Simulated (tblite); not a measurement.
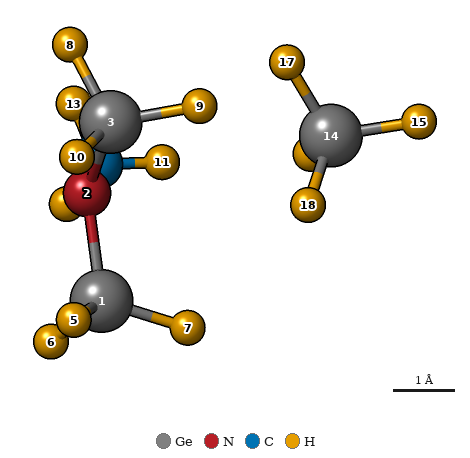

**Figure 1.** The starting structure (ball-and-stick view, seen at a tilt; atoms are numbered from 1 in the order of the input). Sticks mark near contacts.

## Molecular dynamics, with input and output: CH$_{13}$Ge$_{3}$N (part 1 of 2)

System: CH$_{13}$Ge$_{3}$N.
Method: GFN2-xTB Langevin dynamics, gas phase (tblite 0.8.0).

### Log
```
t/fs     T/K      E/eV
    0.0   362.5   -474.66228
   75.0   185.2   -474.12846
  150.0   198.6   -474.11557
  225.0   289.8   -474.23953
  300.0   273.3   -474.05006
  375.0   324.3   -474.18545
  450.0   282.7   -474.03404
  525.0   300.9   -474.02127
  600.0   296.1   -473.97236
  675.0   246.2   -473.83241
  750.0   298.1   -474.06129
  825.0   266.4   -473.90710
  900.0   463.9   -474.16191
  975.0   384.8   -474.09301
 1050.0   299.3   -474.00424
 1125.0   297.7   -473.87758
 1200.0   386.7   -474.04363
 1275.0   281.5   -473.92595
 1350.0   281.7   -473.82776
 1425.0   358.9   -474.10006
 1500.0   259.3   -473.98633
```

### Trajectory as extended XYZ (Å, eV, eV/Å), 21 frames, from step=0 to step=3000
```
18
Properties=species:S:1:pos:R:3:forces:R:3 step=0 time_fs=0.0 energy=-474.66228 temperature=362.5
Ge    0.3884   -1.2545   -1.9829   -0.0010  -0.0040   0.0060
N    -0.7931   -0.1425   -1.1472    0.0050   0.0050   0.0050
Ge   -2.0026   -0.8088    0.0458    0.0090   0.0020   0.0100
C    -0.3217    1.2075   -0.9029   -0.0040   0.0060  -0.0050
H    -0.3594   -2.4948   -2.3458    0.0060  -0.0020   0.0040
H     0.8686   -0.5082   -3.1922    0.0020   0.0030  -0.0050
H     1.5862   -1.6054   -1.1360   -0.0050  -0.0010  -0.0050
H    -3.0376    0.2634    0.2179    0.0000   0.0030  -0.0010
H    -1.4171   -1.1355    1.3970   -0.0040   0.0010  -0.0110
H    -2.5723   -2.0457   -0.5681    0.0020  -0.0060   0.0060
H     0.4098    1.2616   -0.0815   -0.0020  -0.0030  -0.0070
H     0.1562    1.5999   -1.8044    0.0040   0.0070   0.0020
H    -1.1641    1.8539   -0.6437   -0.0020  -0.0010   0.0020
Ge    1.6484    0.7620    2.4272   -0.0060   0.0010  -0.0030
H     2.2772    0.4743    3.7413    0.0000  -0.0010  -0.0020
H     2.3561    1.8985    1.7856   -0.0010   0.0020  -0.0030
H     0.2204    1.1137    2.6289    0.0000  -0.0010   0.0040
H     1.7565   -0.4393    1.5609   -0.0030  -0.0100   0.0020
18
Properties=species:S:1:pos:R:3:forces:R:3 step=150 time_fs=75.0 energy=-474.12846 temperature=185.2
Ge    0.3837   -1.0745   -2.0294    1.1250   0.3310  -0.0050
N    -0.8040   -0.0431   -1.1512    0.0040   1.2420   0.3550
Ge   -1.8919   -0.7813    0.1010   -0.1810  -1.0710  -0.5440
C    -0.2462    1.2838   -0.7853    0.1200  -1.8670   0.2190
H    -0.1411   -2.4603   -2.1416   -0.1110  -0.0340  -0.2360
H     0.7515   -0.2742   -3.3077   -0.1830  -0.4920   0.4040
H     1.6826   -1.1164   -1.1426   -0.4730  -0.0340  -0.4710
H    -2.2968    0.3368    1.0164   -0.2570  -0.0610  -0.1040
H    -1.2032   -1.8886    0.9297   -0.2390   0.3000  -0.1290
H    -2.9170   -1.5071   -0.8578    0.2920   0.4060   0.8200
H     0.6181    1.1281   -0.1649    0.9690  -0.0240   0.2230
H     0.0411    1.8460   -1.6322    0.0850   0.5490  -0.9550
H    -0.9039    1.8008   -0.1454   -1.1880   0.8140   0.3290
Ge    1.6203    0.7992    2.3598    0.3440  -1.4480  -0.2860
H     2.3211    0.3810    3.6124   -0.2870   0.0400  -0.0290
H     2.5312    1.6801    1.6754    0.3550   0.9780  -0.2790
H     0.2392    1.2587    2.5399   -0.1090   0.1440   0.0740
H     1.6816   -0.3786    1.3762   -0.2660   0.2270   0.6140
18
Properties=species:S:1:pos:R:3:forces:R:3 step=300 time_fs=150.0 energy=-474.11557 temperature=198.6
Ge    0.3454   -0.8582   -2.1144   -0.3090   1.1130   0.2840
N    -0.5937    0.1459   -0.8608    0.6040  -0.8340  -0.7840
Ge   -1.8193   -0.7042    0.0872    0.3530  -0.5590   0.7120
C    -0.3492    1.5411   -0.8426    0.3020   1.9310  -1.1010
H     0.0166   -2.2805   -2.0153   -0.2700  -0.4230  -0.0130
H     0.0436   -0.2020   -3.4393    0.1150  -0.1720   0.0190
H     1.7612   -0.6667   -1.7519    0.5540   0.0620  -0.0740
H    -2.0339   -0.0722    1.3901   -0.2670   0.4760   0.3800
H    -1.3095   -2.0718    0.4253   -0.0330  -0.0850  -0.1910
H    -2.9707   -0.7666   -0.7797   -1.1180  -0.1960  -0.3250
H     0.5514    1.7964   -0.2469   -0.3990  -0.0020  -0.1040
H    -0.1365    1.9446   -1.8987   -0.1250  -0.5780   0.9850
H    -1.2061    2.1779   -0.5094    0.4750  -0.7360   0.1240
Ge    1.7156    0.7553    2.1858    0.1630   0.4500  -0.6490
H     2.5869    0.6148    3.3779    0.1370   0.1040  -0.0110
H     2.3171    1.7060    1.0897   -0.3800  -0.4690   0.9900
H     0.3363    1.0812    2.6529    0.1450   0.2610  -0.1200
H     1.6022   -0.5551    1.5294    0.0530  -0.3440  -0.1220
18
Properties=species:S:1:pos:R:3:forces:R:3 step=450 time_fs=225.0 energy=-474.23953 temperature=289.8
Ge    0.3655   -0.7226   -2.2125    1.3740  -1.2920   0.1020
N    -0.3668    0.1032   -0.8189   -0.6990   1.1620   0.8540
Ge   -1.6971   -0.6364    0.2345    0.3470   0.7460  -0.1510
C    -0.5209    1.5748   -1.0240    0.7170  -0.5520  -0.1050
H     0.8142   -2.2028   -1.9794   -0.5500   0.6700   0.1620
H    -0.4154   -0.7016   -3.4383   -0.5050   0.1080  -0.7460
H     1.6865   -0.0620   -2.4129    0.1030   0.3290  -0.1710
H    -1.7110    0.2262    1.4723   -0.0570  -0.1840  -0.0980
H    -1.4059   -2.0564    0.4766    0.1230  -0.3310   0.0500
H    -2.9841   -0.4692   -0.4933   -0.3540  -0.0490  -0.0210
H     0.4713    2.0245   -1.2149   -0.3390  -0.2680  -0.1230
H    -1.2018    1.8472   -1.8208   -0.0490  -0.1960  -0.5600
H    -0.9228    2.0858   -0.1686   -0.1070  -0.1440   0.8280
Ge    1.7634    0.7382    2.0079   -0.3530   1.5730   0.1730
H     2.6398    1.0804    3.2011   -0.2030  -0.1370  -0.3830
H     2.4737    1.0890    0.7289   -0.1730  -0.3060   0.3310
H     0.5050    1.6323    2.1160    0.7160  -0.1680  -0.0480
H     1.1646   -0.5599    2.1803    0.0100  -0.9620  -0.0960
18
Properties=species:S:1:pos:R:3:forces:R:3 step=600 time_fs=300.0 energy=-474.05006 temperature=273.3
Ge    0.3902   -0.6990   -2.2972   -1.0740   0.2550   1.2570
N    -0.5827    0.1581   -0.9382    0.5860  -1.8580  -0.1330
Ge   -1.6313   -0.6475    0.3444    0.2710   0.2950  -0.6010
C    -0.6559    1.5379   -1.0874   -1.0640   3.1690   0.8680
H     0.9373   -1.8792   -1.6115    0.5010  -0.2750   0.0890
H    -0.4933   -1.2381   -3.3455   -0.2830  -0.0720  -0.5190
H     1.1439    0.4730   -2.7356    0.6330   0.1090  -0.3440
H    -1.3087   -0.1564    1.7025    0.3220   0.0720   0.3260
H    -1.5044   -2.1204    0.1920    0.0350  -0.0280   0.0040
H    -3.0218   -0.1685    0.1970   -0.5160  -0.0180  -0.2640
H     0.1573    2.0327   -1.5887    1.0410  -0.3520  -0.4710
H    -1.5157    1.9262   -1.6714   -0.2950  -0.3850   0.2810
H    -0.6751    2.1305   -0.1125   -0.2650  -0.9100  -0.5100
Ge    1.8558    0.6793    1.9244    1.3140  -0.6020   0.1200
H     3.1501    0.8261    2.7871   -0.8410  -0.1230  -0.4700
H     2.2960    0.5920    0.4926   -0.1110  -0.1210   0.2560
H     1.0363    1.8440    2.0793   -0.5080   0.9610   0.1590
H     1.0306   -0.4702    2.3770    0.2530  -0.1160  -0.0490
18
Properties=species:S:1:pos:R:3:forces:R:3 step=750 time_fs=375.0 energy=-474.18545 temperature=324.3
Ge    0.3832   -0.6735   -2.1783   -1.1020   0.2050  -1.3170
N    -0.6392    0.2301   -1.0272   -0.6260   0.7720   0.6730
Ge   -1.5625   -0.6056    0.3068   -0.1940   0.2890  -0.1390
C    -0.9353    1.6510   -1.2184    0.2120   0.0100  -1.5550
H     0.7428   -1.9699   -1.6488    0.4100  -0.6240   0.5080
H    -0.5420   -1.0108   -3.3901    0.4080   0.1060   0.2360
H     1.4362    0.2082   -2.7111    0.3930   0.1810   0.0040
H    -0.7025   -0.5165    1.5008    0.1730  -0.2610   0.4850
H    -1.7940   -1.9945   -0.1636   -0.0940  -0.1770   0.1270
H    -2.8292    0.1595    0.6554    0.1680  -0.1720  -0.2830
H    -0.5340    1.9734   -2.2121   -0.0380  -0.1210   0.6900
H    -1.9962    1.8741   -1.2733   -0.4490  -0.3560   0.0060
H    -0.5651    2.3171   -0.4616    0.6210   0.0570   0.5270
Ge    1.9964    0.6668    1.7946   -0.5610  -0.0640   1.6810
H     3.1805    1.4599    2.2038   -0.0670   0.0780  -0.0930
H     2.1805   -0.0581    0.5927    0.3450  -0.6000  -1.3140
H     0.7216    1.4283    1.7070    0.2480   0.2100   0.0560
H     1.7564   -0.4070    2.8590    0.1520   0.4660  -0.2940
18
Properties=species:S:1:pos:R:3:forces:R:3 step=900 time_fs=450.0 energy=-474.03404 temperature=282.7
Ge    0.4834   -0.5305   -1.9974    0.4010  -1.6250  -0.6960
N    -0.7850    0.2390   -0.9769   -0.0360   0.6080  -0.2190
Ge   -1.7661   -0.5349    0.3314   -0.3810   0.2090   0.6560
C    -0.9289    1.6779   -1.2594   -0.8630  -0.3860   2.2090
H     0.3769   -2.1351   -1.9812    0.0130   0.9950   0.2900
H     0.0986   -0.2251   -3.4487    0.2160   0.2230   0.2780
H     1.9839   -0.2148   -1.7443   -0.5400   0.1170   0.0240
H    -1.5552    0.0307    1.7904    0.4080  -0.4010  -0.5670
H    -1.4962   -2.0088    0.1023   -0.1510   0.3260   0.2840
H    -3.2387   -0.0908    0.2385    0.2640  -0.2480  -0.4340
H    -0.4195    1.9189   -2.1654   -0.2230   0.3560  -0.6700
H    -2.0141    1.9280   -1.1592    0.6270  -0.0450  -0.8530
H    -0.4935    2.2725   -0.4318    0.2690  -0.1260  -0.2890
Ge    2.1589    0.6681    1.8824    0.1140   0.6240  -0.2160
H     3.2235    1.5366    1.2765    0.2310  -0.4800   0.0450
H     1.9399   -0.6490    1.2355    0.2730  -0.0130   0.1760
H     1.0139    1.5020    1.4782   -0.5130   0.0710   0.2140
H     2.3505    0.7064    3.3636   -0.1090  -0.2040  -0.2310
18
Properties=species:S:1:pos:R:3:forces:R:3 step=1050 time_fs=525.0 energy=-474.02127 temperature=300.9
Ge    0.5730   -0.4997   -1.8062    0.6370   0.5740  -0.0020
N    -0.9075    0.3406   -1.1527   -0.4700  -0.0630   1.0620
Ge   -1.7918   -0.4106    0.3360    0.0610  -0.6120  -0.8500
C    -0.9229    1.8110   -1.1307    1.9790  -0.7630   0.0590
H     0.2510   -1.9431   -1.7855   -0.2170  -0.2760  -0.3220
H     0.7435    0.2662   -3.1586    0.0650  -0.5510   0.5680
H     1.9144   -0.4584   -0.9572   -0.6140   0.2200  -0.5150
H    -1.4744    0.0325    1.7145    0.2900   0.3040   0.1900
H    -1.5951   -1.9042    0.2603    0.1390   0.1430  -0.0020
H    -3.2645   -0.2431    0.1738   -0.1740   0.2900  -0.1420
H    -0.2851    2.1295   -1.9800   -0.6970   0.1530  -0.0250
H    -1.9509    2.1375   -1.2122    0.1410   0.4350   0.2760
H    -0.3065    2.1666   -0.2483   -1.2090   0.0720  -0.4360
Ge    2.1204    0.5869    1.8612    0.0410   0.3750   0.3940
H     3.0558    0.7301    0.7467   -0.0110  -0.1290  -0.7040
H     1.2545   -0.6201    1.9554   -0.1250   0.1930  -0.3780
H     1.4007    1.9351    1.9435    0.2230  -0.6920   0.2380
H     3.1391    0.3002    2.8964   -0.0610   0.3260   0.5880
18
Properties=species:S:1:pos:R:3:forces:R:3 step=1200 time_fs=600.0 energy=-473.97236 temperature=296.1
Ge    0.4958   -0.4450   -1.7403    0.1500  -0.2230  -0.0170
N    -0.8857    0.5333   -1.0476   -0.2510   0.3180  -0.1530
Ge   -1.9163   -0.3211    0.2611   -0.0180   0.1980  -1.1880
C    -0.9027    2.0402   -1.2491   -2.0150  -2.5580  -0.4260
H     0.9611   -1.4457   -0.6235   -0.1340   0.4220  -0.7520
H     0.1311   -1.2020   -3.0607    0.0360   0.1880   0.5890
H     1.5481    0.5746   -2.1505   -0.0310  -0.1900   0.1560
H    -1.3448   -0.0712    1.5932    0.2490   0.0460   0.6420
H    -1.7656   -1.8291   -0.0854   -0.3080   0.7330   0.1730
H    -3.3256    0.3328    0.2794    0.4780  -0.3910  -0.1620
H    -0.7643    2.2921   -2.3116    0.2500  -0.0460   0.6390
H    -1.9190    2.3213   -0.9364    0.1720   0.2930  -0.2400
H    -0.2330    2.4179   -0.5533    1.3890   1.1880   0.6800
Ge    2.0177    0.4443    1.7911    0.9740   0.6500   1.2040
H     3.0817    0.6172    0.7775   -0.0200   0.0120  -0.1310
H     1.4997   -0.8985    1.7959   -0.6870  -0.6840  -0.3470
H     1.0880    1.6213    1.7987    0.0750  -0.3940  -0.0030
H     2.7502    0.3544    3.1656   -0.3110   0.4380  -0.6620
18
Properties=species:S:1:pos:R:3:forces:R:3 step=1350 time_fs=675.0 energy=-473.83241 temperature=246.2
Ge    0.4490   -0.4198   -1.8040    0.3090   0.5940   0.6610
N    -0.9587    0.5987   -1.0981    0.4210   0.3140   0.2150
Ge   -2.0642   -0.2745    0.0437    0.7540   1.4630   1.2660
C    -0.8785    2.0889   -1.0723    2.5850  -1.2280  -0.5400
H     1.4317   -0.8315   -0.6850   -0.1810   0.2560  -0.4820
H    -0.0747   -1.7365   -2.1721   -0.4810  -0.4110  -0.4210
H     1.2125    0.2476   -2.9692   -0.4300  -0.0800   0.4780
H    -1.4084   -0.3361    1.4402   -0.4800  -0.0840  -0.3760
H    -2.2067   -1.5279   -0.5552   -0.1670  -2.0630  -0.7520
H    -3.4087    0.3463    0.1023   -0.1200   0.3830   0.0530
H    -0.9063    2.2587   -2.1262   -0.1320   1.1950  -0.6110
H    -1.6632    2.5318   -0.5370   -1.0960   0.3540   0.5400
H     0.1153    2.5403   -0.6722   -1.2940  -0.9310  -0.3680
Ge    1.8891    0.3424    1.6903   -0.7830  -0.0410   0.9890
H     2.7443    0.4756    0.5184    0.4400   0.0270  -0.0950
H     1.5298   -1.0481    2.1188    0.3320  -0.0020  -0.2510
H     0.5410    0.9172    1.4021    0.2600   0.2230   0.0050
H     2.4123    0.9887    2.9438    0.0610   0.0320  -0.3100
18
Properties=species:S:1:pos:R:3:forces:R:3 step=1500 time_fs=750.0 energy=-474.06129 temperature=298.1
Ge    0.2314   -0.3910   -2.1571   -0.5430   0.3700  -0.1350
N    -0.9208    0.7186   -1.2706    0.1030  -0.5510   0.0140
Ge   -2.0778   -0.1650   -0.0830   -0.2950  -0.0980  -1.0370
C    -0.5213    2.0759   -0.9794   -2.0670   0.9160   0.4320
H     1.4449   -1.0160   -1.5634    0.2380  -0.0300   0.3570
H    -0.7378   -1.4689   -2.4862    0.1340  -0.1750  -0.3410
H     0.6843    0.5659   -3.2012    0.1190  -0.1240  -0.3780
H    -1.4555   -0.9140    1.0891   -0.1010   0.1470  -0.1600
H    -2.8495   -1.1606   -1.0226    0.5120   0.3720   0.5790
H    -3.1053    0.8600    0.3371    0.1900   0.0190   0.1570
H    -0.1106    2.7389   -1.7708   -0.6540  -0.9080  -0.2080
H    -1.4717    2.5330   -0.5306    1.1630   0.0850  -0.6640
H     0.2065    2.1166   -0.2216    1.0830   0.1180   1.1500
Ge    1.8391    0.3308    1.7403    0.1390   0.0190  -0.6820
H     2.9739    0.9394    1.0187    0.0820   0.1670  -0.1090
H     1.8910   -1.0941    1.4200   -0.0620  -0.4540  -0.0320
H     0.5720    0.8995    1.2396    0.0110  -0.0160   0.3120
H     2.0791    0.5069    3.1521   -0.0530   0.1440   0.7460
18
Properties=species:S:1:pos:R:3:forces:R:3 step=1650 time_fs=825.0 energy=-473.90710 temperature=266.4
Ge    0.2156   -0.3986   -2.4112   -0.4910   0.6030   0.6910
N    -0.7070    0.5538   -1.0968    0.9680   0.2320  -0.1350
Ge   -2.0143   -0.0025   -0.0124   -0.6050  -0.2420   0.4100
C    -0.2886    1.9528   -1.0006    1.4100  -0.3640  -2.5950
H     1.5880   -0.9548   -2.2960    0.1830  -0.1660   0.4840
H    -0.7191   -1.3743   -2.9387   -0.4210  -0.6730  -0.1210
H     0.3582    0.6833   -3.3648    0.1580   0.6480  -0.8490
H    -1.5664   -1.0740    1.0128   -0.2160   0.0840  -0.4430
H    -3.2049   -0.5329   -0.9500    0.6530   0.2850   0.7840
H    -2.2500    1.2721    0.8286   -0.2920  -0.4430  -0.3280
H    -0.3783    2.3751   -2.0329    0.2690  -0.1440   0.1660
H    -0.9218    2.5916   -0.4795   -1.0010   0.5300   1.5970
H     0.7837    2.1225   -0.7486   -0.6760  -0.3320   0.2590
Ge    1.8232    0.2496    1.7839   -0.7720  -0.7030  -0.1220
H     1.8784    1.5456    1.0762    0.0080   0.0450   0.0240
H     2.1502   -0.8930    0.8403   -0.1400   0.3670   0.1880
H     0.4304   -0.0174    2.3988    0.7710   0.2230  -0.3200
H     2.8507    0.2140    2.8321    0.1950   0.0480   0.3090
```

Cost: the tblite run behind this (18 atoms in its input) took 21 s of wall time on one thread of Arm Neoverse V2, with a peak memory of 0.19 GiB. The host was shared with other jobs.
